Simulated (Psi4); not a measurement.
Geometry relaxation of SF₂

System: SF₂ (sulfur difluoride), SMILES FSF.
Method: PBE0/6-31+G*, RKS (Psi4 1.11).

The geometry comes from this level: PBE0-D4/def2-TZVP.

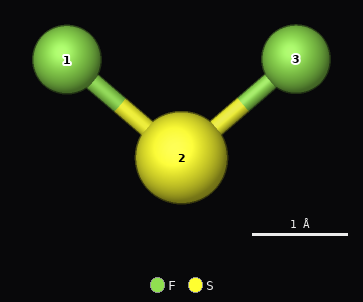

Figure 1. The structure as given in the input (ball-and-stick view, seen on its broad side; atoms are numbered from 1 in the order of the input).

**The input (f2s_ase.py)**
```python
import numpy as np
from ase.calculators.psi4 import Psi4
from ase import Atoms
from ase.optimize import BFGSLineSearch

mol = Atoms(['F', 'S', 'F'], positions=[
    [0.440140, 1.116450, 0.365400],
    [-0.601990, 0.126530, -0.315250],
    [0.161840, -1.242970, -0.050150],
])
calc = Psi4(atoms=mol, method='pbe0', basis='6-31+G*', memory='1600MB', num_threads=1, charge=0, multiplicity=1, label='f2s')
mol.calc = calc

opt = BFGSLineSearch(mol)
done = opt.run(fmax=0.01, steps=60)
print('converged:', done)
for s, p in zip(mol.symbols, mol.positions):
    print(f'{s:2s} {p[0]:12.6f} {p[1]:12.6f} {p[2]:12.6f}')
```

Hardware: 1 thread of Intel Xeon @ 2.50GHz (Skylake/Cascade Lake), 12 GiB of memory available, shared host.

Command:
```bash
python f2s_ase.py
```

**What the program printed**
```
gradient() will perform analytic gradient computation.

   => Loading Basis Set <=

    Name: 6-31+G*
    Role: ORBITAL
    Keyword: BASIS

         ---------------------------------------------------------
                                   SCF
                              RKS Reference
                        1 Threads,   1525 MiB Core
         ---------------------------------------------------------

  ==> Geometry <==

    Molecular point group: c1
    Full point group: C1

    Geometry (in Angstrom), charge = 0, multiplicity = 1:

       Center              X                  Y                   Z               Mass
    ------------   -----------------  -----------------  -----------------  -----------------
         F            0.562433641559     1.114137180977     0.432051772622    18.998403162730
         S           -0.499848092479     0.105063366325    -0.261761314160    31.972071174400
         F            0.278751728193    -1.290946431586     0.008461637654    18.998403162730

  Running in c1 symmetry.

  Rotational constants: A =      0.86923  B =      0.29360  C =      0.21947 [cm^-1]
  Rotational constants: A =  26059.00844  B =   8802.00966  C =   6579.60256 [MHz]
  Nuclear repulsion =  111.444925065858172

  Charge       = 0
  Multiplicity = 1
  Electrons    = 34
  Nalpha       = 17
  Nbeta        = 17

  ==> Algorithm <==

  SCF Algorithm Type is DF.
  DIIS enabled.
  MOM disabled.
  Fractional occupation disabled.
  Guess Type is SAD.
  Energy threshold   = 1.00e-08
  Density threshold  = 1.00e-08
  Integral threshold = 1.00e-12

  ==> Primary Basis <==

  Basis Set: 6-31+G*
    Blend: 6-31+G*
    Number of shells: 26
    Number of basis functions: 61
    Number of Cartesian functions: 61
    Spherical Harmonics?: false
    Max angular momentum: 2

  ==> DFT Potential <==

   => LibXC <=

    Version 7.1.2

   => Composite Functional: PBE0 <=

    PBE0 Hyb-GGA Exchange-Correlation Functional

    Deriv               =              1
    GGA                 =           TRUE
    Meta                =          FALSE

    Exchange Hybrid     =           TRUE
    MP2 Hybrid          =          FALSE

   => Exchange Functionals <=

    0.7500   Perdew, Burke & Ernzerhof

   => Exact (HF) Exchange <=

    0.2500               HF

   => Correlation Functionals <=

    1.0000   Perdew, Burke & Ernzerhof

   => LibXC Density Thresholds  <==

    XC_HYB_GGA_XC_PBEH:  1.00E-15

   => Molecular Quadrature <=

    Radial Scheme          =       TREUTLER
    Pruning Scheme         =           NONE
    Nuclear Scheme         =       TREUTLER

    Blocking Scheme        =         OCTREE
    BS radius alpha        =              1
    Pruning alpha          =              1
    Radial Points          =             75
    Spherical Points       =            302
    Total Points           =          66445
    Total Blocks           =            561
    Max Points             =            255
    Max Functions          =             60
    Weights Tolerance      =       1.00E-15

   => Loading Basis Set <=

    Name: (6-31+G* AUX)
    Role: JKFIT
    Keyword: DF_BASIS_SCF

  ==> Integral Setup <==

  DFHelper Memory: AOs need 0.012 GiB; user supplied 1.013 GiB.
  SCF_SUBTYPE=INCORE selected. In-core MEM_DF algorithm will be used.
  Using in-core AOs.

  ==> MemDFJK: Density-Fitted J/K Matrices <==

    J tasked:                   Yes
    K tasked:                   Yes
    wK tasked:                   No
    Memory [MiB]:              1036
    Algorithm:                 Core
    Schwarz Cutoff:           1E-12
    Mask sparsity (%):       0.1612
    Fitting Condition:        1E-10

   => Auxiliary Basis Set <=

  Basis Set: (6-31+G* AUX)
    Blend: HEAVY-AUG-CC-PVDZ-JKFIT
    Number of shells: 96
    Number of basis functions: 352
    Number of Cartesian functions: 352
    Spherical Harmonics?: false
    Max angular momentum: 3

  Cached 100.0% of DFT collocation blocks in 0.105 [GiB].

  Minimum eigenvalue in the overlap matrix is 3.4557829010E-03.
  Reciprocal condition number of the overlap matrix is 5.1811976083E-04.
    Using symmetric orthogonalization.

  ==> Pre-Iterations <==

  SCF Guess: Superposition of Atomic Densities via on-the-fly atomic UHF (no occupation information).

   -------------------------
    Irrep   Nso     Nmo
   -------------------------
     A         61      61
   -------------------------
    Total      61      61
   -------------------------

  ==> Iterations <==

                           Total Energy        Delta E     RMS |[F,P]|

   @DF-RKS iter SAD:  -597.24538159705048   -5.97245e+02   0.00000e+00
   @DF-RKS iter   1:  -597.43324123814784   -1.87860e-01   6.21659e-03 ADIIS/DIIS
   @DF-RKS iter   2:  -597.35710482712943    7.61364e-02   1.00327e-02 ADIIS/DIIS
   @DF-RKS iter   3:  -597.47910447300069   -1.22000e-01   5.00895e-04 ADIIS/DIIS
   @DF-RKS iter   4:  -597.47953866658190   -4.34194e-04   8.38311e-05 DIIS
   @DF-RKS iter   5:  -597.47955236274743   -1.36962e-05   9.43444e-06 DIIS
   @DF-RKS iter   6:  -597.47955255447823   -1.91731e-07   8.26039e-07 DIIS
   @DF-RKS iter   7:  -597.47955255663112   -2.15289e-09   4.23440e-07 DIIS
   @DF-RKS iter   8:  -597.47955255690090   -2.69779e-10   1.98974e-07 DIIS
   @DF-RKS iter   9:  -597.47955255694399   -4.30873e-11   8.92264e-08 DIIS
   @DF-RKS iter  10:  -597.47955255695467   -1.06866e-11   4.57341e-09 DIIS
  Energy and wave function converged.

  ==> Post-Iterations <==

   Electrons on quadrature grid:
      Ntotal   =   33.9999665134 ; deviation = -3.349e-05

    Orbital Energies [Eh]
    ---------------------

    Doubly Occupied:

       1A    -89.200842     2A    -24.850540     3A    -24.850537
       4A     -8.152793     5A     -6.095076     6A     -6.090664
       7A     -6.075249     8A     -1.302021     9A     -1.264438
      10A     -0.772336    11A     -0.589615    12A     -0.544753
      13A     -0.527250    14A     -0.482217    15A     -0.468399
      16A     -0.454250    17A     -0.277721

    Virtual:

      18A     -0.079834    19A     -0.047011    20A      0.025905
      21A      0.062187    22A      0.076874    23A      0.079103
      24A      0.223837    25A      0.232825    26A      0.244984
      27A      0.246760    28A      0.248825    29A      0.303032
      30A      0.324110    31A      0.408329    32A      0.451106
      33A      0.464883    34A      0.476574    35A      0.502822
      36A      0.662712    37A      0.685100    38A      0.712431
      39A      0.963946    40A      0.968907    41A      1.502207
      42A      1.510490    43A      1.526907    44A      1.535211
      45A      1.558680    46A      1.588701    47A      1.802056
      48A      1.803067    49A      1.814212    50A      1.814600
      51A      1.854569    52A      1.913149    53A      1.948372
      54A      1.955951    55A      1.964006    56A      2.035131
      57A      2.536012    58A      2.728658    59A      4.019302
      60A      4.977875    61A      5.085059

    Final Occupation by Irrep:
              A
    DOCC [    17 ]
    NA   [    17 ]
    NB   [    17 ]

  @DF-RKS Final Energy:  -597.47955255695467

   => Energetics <=

    Nuclear Repulsion Energy =            111.4449250658581718
    One-Electron Energy =               -1049.0622468984684019
    Two-Electron Energy =                 375.0799627416903945
    DFT Exchange-Correlation Energy =     -34.9421934660348654
    Empirical Dispersion Energy =           0.0000000000000000
    VV10 Nonlocal Energy =                  0.0000000000000000
    Total Energy =                       -597.4795525569546726

Computation Completed

Properties will be evaluated at   0.000000,   0.000000,   0.000000 [a0]

Properties computed using the SCF density matrix

 Multipole Moments:

 ------------------------------------------------------------------------------------
     Multipole            Electronic (a.u.)      Nuclear  (a.u.)        Total (a.u.)
 ------------------------------------------------------------------------------------

 L = 1.  Multiply by 2.5417464519 to convert [e a0] to [Debye]
 Dipole X            :          0.3119805           -0.8067263           -0.4947458
 Dipole Y            :         -0.0655601            0.1695663            0.1040062
 Dipole Z            :          0.1633802           -0.4224678           -0.2590876
 Magnitude           :                                                    0.5680819

 ------------------------------------------------------------------------------------

	total time  =          3 seconds =       0.05 minutes

         ------------------------------------------------------------
                                   SCF GRAD
         ------------------------------------------------------------

  ==> Geometry <==

    Molecular point group: c1
    Full point group: C1

    Geometry (in Angstrom), charge = 0, multiplicity = 1:

       Center              X                  Y                   Z               Mass
    ------------   -----------------  -----------------  -----------------  -----------------
         F            0.562433641559     1.114137180977     0.432051772622    18.998403162730
         S           -0.499848092479     0.105063366325    -0.261761314160    31.972071174400
         F            0.278751728193    -1.290946431586     0.008461637654    18.998403162730

  Nuclear repulsion =  111.444925065858172

  ==> Basis Set <==

  Basis Set: 6-31+G*
    Blend: 6-31+G*
    Number of shells: 26
    Number of basis functions: 61
    Number of Cartesian functions: 61
    Spherical Harmonics?: false
    Max angular momentum: 2

  ==> DFJKGrad: Density-Fitted SCF Gradients <==

    Gradient:                    1
    J tasked:                  Yes
    K tasked:                  Yes
    wK tasked:                  No
    Integrals threads:           1
    Memory [MiB]:             1144
    Schwarz Cutoff:          1E-12
    Fitting Condition:       1E-10

   => Auxiliary Basis Set <=

  Basis Set: (6-31+G* AUX)
    Blend: HEAVY-AUG-CC-PVDZ-JKFIT
    Number of shells: 96
    Number of basis functions: 352
    Number of Cartesian functions: 352
    Spherical Harmonics?: false
    Max angular momentum: 3

  ==> DFT Potential <==

   => LibXC <=

    Version 7.1.2

   => Composite Functional: PBE0 <=

    PBE0 Hyb-GGA Exchange-Correlation Functional

    Deriv               =              1
    GGA                 =           TRUE
    Meta                =          FALSE

    Exchange Hybrid     =           TRUE
    MP2 Hybrid          =          FALSE

   => Exchange Functionals <=

    0.7500   Perdew, Burke & Ernzerhof

   => Exact (HF) Exchange <=

    0.2500               HF

   => Correlation Functionals <=

    1.0000   Perdew, Burke & Ernzerhof

   => LibXC Density Thresholds  <==

    XC_HYB_GGA_XC_PBEH:  1.00E-15

   => Molecular Quadrature <=

    Radial Scheme          =       TREUTLER
    Pruning Scheme         =           NONE
    Nuclear Scheme         =       TREUTLER

    Blocking Scheme        =         OCTREE
    BS radius alpha        =              1
    Pruning alpha          =              1
    Radial Points          =             75
    Spherical Points       =            302
    Total Points           =          66445
    Total Blocks           =            561
    Max Points             =            255
    Max Functions          =             60
    Weights Tolerance      =       1.00E-15

  -Total Gradient:
     Atom            X                  Y                   Z
    ------   -----------------  -----------------  -----------------
       1       -0.000017839038    -0.000008535187    -0.000010713947
       2       -0.000006387266     0.000005413866    -0.000002889259
       3       -0.000012381424     0.000010798202    -0.000005569568

	total time  =          1 seconds =       0.02 minutes
```

**Trajectory as extended XYZ (Å, eV, eV/Å), 5 frames, from step=0 to step=4**
```
3
Properties=species:S:1:pos:R:3:forces:R:3 step=0 energy=-16258.21507
F     0.4401    1.1164    0.3654    0.6953   0.6827   0.4566
S    -0.6020    0.1265   -0.3152   -1.2005   0.2525  -0.6287
F     0.1618   -1.2430   -0.0502    0.5046  -0.9351   0.1718
3
Properties=species:S:1:pos:R:3:forces:R:3 step=1 energy=-16257.52744
F     0.5319    1.1800    0.4227   -2.5549  -1.7359  -1.5916
S    -0.6998    0.1471   -0.3665    4.5937  -0.9657   2.4056
F     0.2346   -1.3412   -0.0213   -2.0318   2.7002  -0.8104
3
Properties=species:S:1:pos:R:3:forces:R:3 step=2 energy=-16258.24546
F     0.4543    1.1263    0.3743   -0.0389   0.0774  -0.0126
S    -0.6171    0.1297   -0.3232    0.1007  -0.0212   0.0527
F     0.1731   -1.2581   -0.0457   -0.0548  -0.0577  -0.0364
3
Properties=species:S:1:pos:R:3:forces:R:3 step=3 energy=-16258.24685
F     0.4512    1.1361    0.3736   -0.0009   0.0130   0.0010
S    -0.6121    0.1287   -0.3206    0.0073  -0.0015   0.0038
F     0.1679   -1.2662   -0.0495   -0.0038  -0.0121  -0.0034
3
Properties=species:S:1:pos:R:3:forces:R:3 step=4 energy=-16258.24688
F     0.4508    1.1376    0.3736    0.0009   0.0004   0.0006
S    -0.6115    0.1285   -0.3202    0.0003  -0.0003   0.0001
F     0.1671   -1.2675   -0.0500    0.0006  -0.0006   0.0003
```

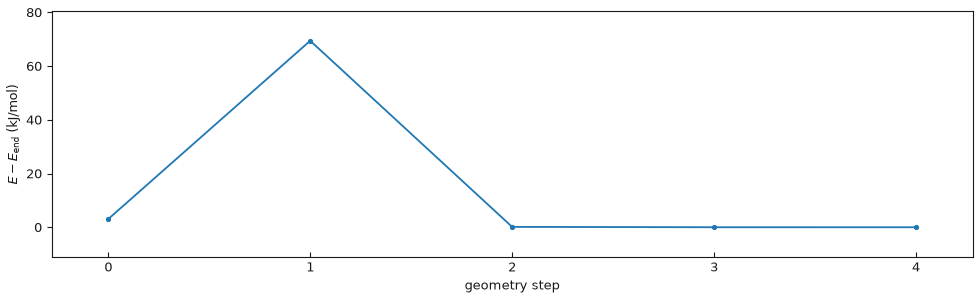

Figure 2. Progress of the relaxation, step by step (steps are counted from 0).

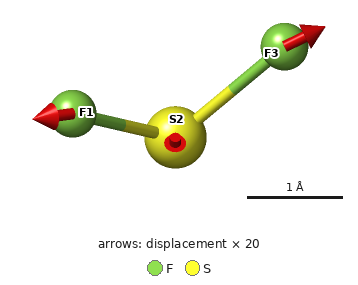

Figure 3. The starting structure with the displacements as red arrows, magnified 20 times (ball-and-stick view, seen at a tilt). The two geometries are laid on each other by the best rigid fit. Over 4 geometry steps the energy falls by 3.07 kJ/mol. Largest force component: 1.2 eV/Å at the start, 0.00092 eV/Å at the end. The largest moves after the best rigid fit, 0.024 Å, are those of F1 and F3. Largest moves by element: F 0.024 Å, S 0.013 Å. Distances before and after: F1–S2 1.590 → 1.621 Å. (Atoms are counted from 1 in the order of the input.)

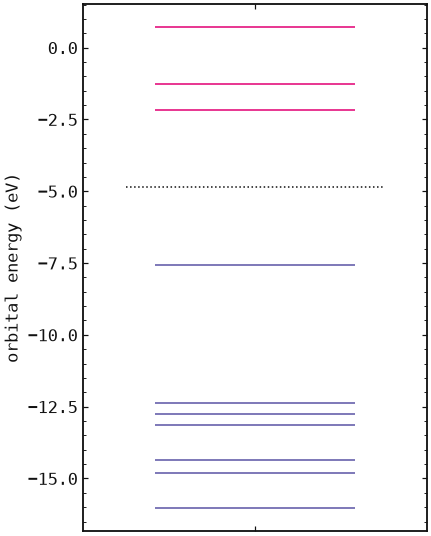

Figure 4. Orbital energies near the frontier; the dotted line parts filled from empty levels, and levels within 0.02 eV of each other stand side by side. Highest filled −7.56 eV, lowest empty −2.17 eV, 5.39 eV apart.

**Summary**

- outcome: converged
- total energy: −597.479553 hartree
- basis functions: 61
- HOMO: −7.56 eV
- LUMO: −2.17 eV
- dipole moment: 1.44 D
- wall time: 29 s
- peak memory: 0.4 GiB
